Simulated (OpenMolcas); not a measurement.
**triplet AlH: levels of theory compared**

We compute a comparison of 6 runs (ROHF/3-21G, UB3LYP/3-21G, UM06-2X/3-21G, UPBE/3-21G, UPBE0/3-21G, ROCCSD(T)/3-21G) of triplet AlH. 

The results are computed with OpenMolcas 26.06.

## 1. The molecule

AlH has 2 atoms, charge 0, and is taken as a triplet. As SMILES of the parent species, `[AlH]`. The shape is that of a PBE0-D4/def2-TZVP optimisation. That shape belongs to the parent species and isn't relaxed for this state.

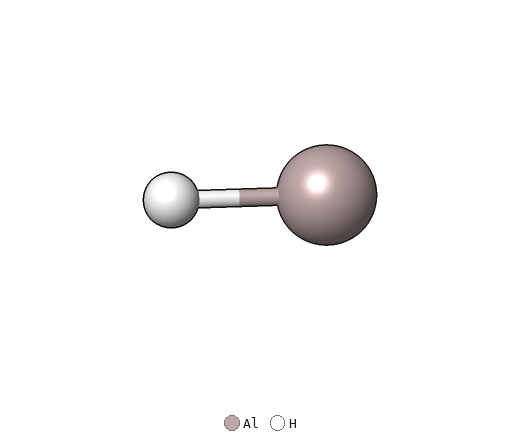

Viewed from a chosen angle; aluminium light grey, hydrogen white.

## 2. A single-point energy at ROHF/3-21G (run 1)

The input, step1.inp:

```
>>> EXPORT MOLCAS_PRINT=2
&GATEWAY
BasLib
$CurrDir
BasisSet
Al.3-21G....
Al1 0.000000 0.000000 -0.025640 angstrom
End of Basis
BasisSet
H.3-21G....
H2 0.000000 0.000000 1.639110 angstrom
End of Basis
&SEWARD
&SCF
UHF
Spin
3
PrOrbitals
1 1
&RASSCF
FileOrb
$Project.UnaOrb
Spin
3
Nactel
2 0 0
Inactive
6
Ras2
2
OutOrbitals
Canonical
OrbListing
Nothing
```

The basis set 3-21G is read from a file made from the Basis Set Exchange's data (not shown).

Started as:

```bash
$ export MOLCAS_MEM=1860
$ pymolcas step1.inp > step1.log
```

Log:

```text
--- Start Module: gateway ---
[...]
--- Stop Module: gateway /rc=_RC_ALL_IS_WELL_ ---
[...]
      Basis functions           15
[...]
--- Start Module: scf ---
[...]
       Convergence after  21 Iterations
[...]
::    Total SCF energy                               -241.0805849080
[...]
      Total spin, S                                     1.0019204305
[...]
--- Stop Module: scf /rc=_RC_ALL_IS_WELL_ ---
--- Start Module: rasscf ---
[...]
      Number of active orbitals                  2
[...]
      Spin quantum number                      1.0
[...]
      Active orbitals                            2
[...]
      Number of CSFs                             1
[...]
      Number of root(s) required                 1
[...]
      Convergence after 10 iterations
[...]
      printout of CI-coefficients larger than  0.05 for root  1
      energy=    -241.079744
      conf/sym  11     Coeff  Weight
             1  uu   1.00000 1.00000
      Natural orbitals and occupation numbers for root  1
      sym 1:   1.000000   1.000000
      ************************************************************************************************************************
      *                                                    Final results                                                     *
[...]
::    RASSCF root number  1 Total energy:   -241.07974367
[...]
      Total electronic charge=   14.000000
      Total            charge=   -0.000000
[...]
      Dipole Moment (debye):
      Origin of the operator (angstrom)=    0.0000    0.0000    0.0343
                   X=  5.9771E-15               Y= -1.9165E-15               Z= -1.1465E+00           Total=  1.1465E+00
      Quadrupole Moment (debye*angstrom):
[...]
--- Stop Module: rasscf /rc=_RC_ALL_IS_WELL_ ---
[...]
```

It took 2.1 s on 1 thread of Arm Neoverse V2, shared host; peak memory 0.37 GiB.

## 3. A single-point energy at UB3LYP/3-21G (run 2)

The input, run.inp:

```
&gateway
 baslib
 $CurrDir
 basisset
 Al.3-21G....
 Al1 0.000000 0.000000 -0.025640 angstrom
 End of Basis
 basisset
 H.3-21G....
 H2 0.000000 0.000000 1.639110 angstrom
 End of Basis

&seward
 gridinput
 Grid=UltraFine
 End of Grid

&scf
 uhf
 spin
 3
 ksdft
 B3LYP
 thresholds
 1e-10 1e-07 1e-07 1e-05
 prorbitals
 1 1
```

The basis set 3-21G is read from a file made from the Basis Set Exchange's data (not shown).

Started as:

```bash
$ export MOLCAS_MEM=1860
$ pymolcas run.inp > run.log
```

Log:

```text
--- Start Module: gateway ---
[...]
--- Stop Module: gateway /rc=_RC_ALL_IS_WELL_ ---
--- Start Module: seward ---
[...]
      Basis functions           15
--- Stop Module: seward /rc=_RC_ALL_IS_WELL_ ---
--- Start Module: scf ---
[...]
       Convergence after  22 Iterations
[...]
::    Total KS-DFT energy                            -241.5849444289
[...]
      Total spin, S                                     1.0010173013
[...]
      Total electronic charge=   14.000000
      Total            charge=   -0.000000
[...]
      Dipole Moment (debye):
      Origin of the operator (angstrom)=    0.0000    0.0000    0.0343
                   X= -4.3233E-17               Y=  1.5810E-15               Z= -6.0209E-01           Total=  6.0209E-01
      Quadrupole Moment (debye*angstrom):
[...]
--- Stop Module: scf /rc=_RC_ALL_IS_WELL_ ---
[...]
```

Wall time 4.8 s (1 thread of Arm Neoverse V2, shared host); peak memory 0.37 GiB.

Runs 3 to 5 aren't shown in full; the table further down has their settings and results.

## 4. A single-point energy at ROCCSD(T)/3-21G (run 6)

The input, run.inp:

```
* AlH CCSD(T)

&GATEWAY
  BasLib
  $CurrDir
  BasisSet
  Al.3-21G....
  Al1 0.000000 0.000000 -0.025640 angstrom
  End of Basis
  BasisSet
  H.3-21G....
  H2 0.000000 0.000000 1.639110 angstrom
  End of Basis

&SEWARD

&SCF
  UHF
  Spin
  3
  Thresholds
  1e-10 1e-07 1e-07 1e-05
  PrOrbitals
  1 1

&RASSCF
  FileOrb
  $Project.UnaOrb
  Spin
  3
  Nactel
  2 0 0
  Inactive
  6
  Ras2
  2
  OutOrbitals
  Canonical
  OrbListing
  Nothing

&MOTRA
  JobIph
  Frozen
  5

&CCSDT
  CCT
  Triples
  3
  Iterations
  80
  Accuracy
  1e-08
  Extrapolation
  5 4
```

The basis set 3-21G is read from a file made from the Basis Set Exchange's data (not shown).

Started as:

```bash
$ export MOLCAS_MEM=1860
$ pymolcas run.inp > run.log
```

Log:

```text
--- Start Module: gateway ---
[...]
--- Stop Module: gateway /rc=_RC_ALL_IS_WELL_ ---
[...]
      Basis functions           15
[...]
       Convergence after  23 Iterations
[...]
::    Total SCF energy                               -241.0805849080
[...]
      Total spin, S                                     1.0019204205
[...]
      Number of active orbitals                  2
[...]
      Spin quantum number                      1.0
[...]
      Active orbitals                            2
[...]
      Number of CSFs                             1
[...]
      Number of root(s) required                 1
[...]
      Convergence after 10 iterations
[...]
      printout of CI-coefficients larger than  0.05 for root  1
      energy=    -241.079744
      conf/sym  11     Coeff  Weight
             1  uu   1.00000 1.00000
      Natural orbitals and occupation numbers for root  1
      sym 1:   1.000000   1.000000
      ************************************************************************************************************************
      *                                                    Final results                                                     *
[...]
::    RASSCF root number  1 Total energy:   -241.07974367
[...]
      Total electronic charge=   14.000000
      Total            charge=   -0.000000
[...]
      Dipole Moment (debye):
      Origin of the operator (angstrom)=    0.0000    0.0000    0.0343
                   X=  2.8905E-15               Y= -4.4225E-15               Z= -1.1465E+00           Total=  1.1465E+00
      Quadrupole Moment (debye*angstrom):
[...]
--- Start Module: motra ---
[...]
      *** WARNING: Default frozen orbitals is overwritten by user input.
      *** Default values:   2
[...]
--- Stop Module: motra /rc=_RC_ALL_IS_WELL_ ---
--- Start Module: ccsdt ---
[...]
      Convergence after                    15  Iterations
      Total energy (diff) :    -241.10976369       0.00000001
[...]
 METHOD                       : CCSD+T(CCSD)+<T3(1)WT1>+<T3(1)UT2> = CCSD(T)
[...]
       CCSD     =      -241.1097636859676
[...]
--- Stop Module: ccsdt /rc=_RC_ALL_IS_WELL_ ---
[...]
```

Wall time 2.3 s (1 thread of Arm Neoverse V2, shared host); peak memory 0.37 GiB.

## 5. All runs side by side

```tsv
run	level	integration grid	SCF convergence threshold	energy (Eh)	dipole moment (D)	wall time
1	ROHF/3-21G	–	–	-241.079744	1.15	2.1 s
2	UB3LYP/3-21G	UltraFine	1e-10	-241.584944	0.60	4.8 s
3	UM06-2X/3-21G	UltraFine	1e-10	-241.522234	0.64	8.1 s
4	UPBE/3-21G	UltraFine	1e-10	-241.421510	0.49	4.8 s
5	UPBE0/3-21G	UltraFine	1e-10	-241.451658	0.62	4.2 s
6	ROCCSD(T)/3-21G	–	1e-10	-241.110138	–	2.3 s
```

## 6. Outcome

| quantity | value |
| --- | --- |
| run 6: total energy | -241.11014 Eh |
| run 6: (T) correction | -0.37 mEh |

What this shows: Over runs 1, 2, 3, 4, 5 the dipole moment (its size) runs from 0.49 D (UPBE/3-21G) to 1.15 D (ROHF/3-21G). Totals of different functionals can't be ranked against each other. All runs together took 26 s, the longest 8.1 s.
